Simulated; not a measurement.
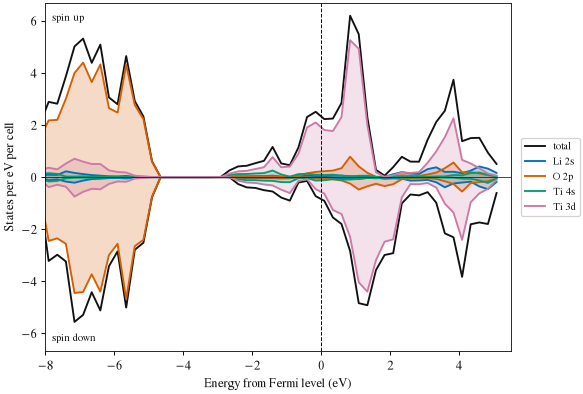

Density of states. Energies are counted from the Fermi level. The partial curves are projected on Löwdin-orthogonalised atomic shells. Spin-down states are drawn negative.

The material is Li₂TiO₂, space group Immm (No. 71), 10 atoms in the cell.

Computed with an electronic-structure code: DFT with r2SCAN, PAW plane waves, spin-polarised, 6×6×6 k mesh, 500 eV cutoff, Fermi-Dirac smearing of 0.038 eV.

> Metal or insulator, and how many states lie at the Fermi level?

It is a metal. The density of states at the Fermi level is about 3.2 per eV and cell (mean within 0.25 eV), or 0.32 per atom.

> Where is the centre of the Ti 3d band?

Over the range shown, the centre of the Ti 3d weight lies 0.5 eV above the Fermi level, and about 25 % of the shell is filled. The centres of the two spins are 0.7 eV apart (the exchange splitting).

> What do the unequal spin channels mean for the moment?

The two spin channels differ: the cell has a net moment of 1.3 μB, with spin up in the majority.

The structure was built from a prototype or by substitution, so it need not be a known phase. The atoms aren't at rest in this cell (largest force 1.5 eV/Å), so the relaxed material can differ. The cell is at 7 GPa in this functional.

The run behind this (10 atoms in its input) took 3.9 min of wall time on 2 threads (processor not recorded). The program was a development build.
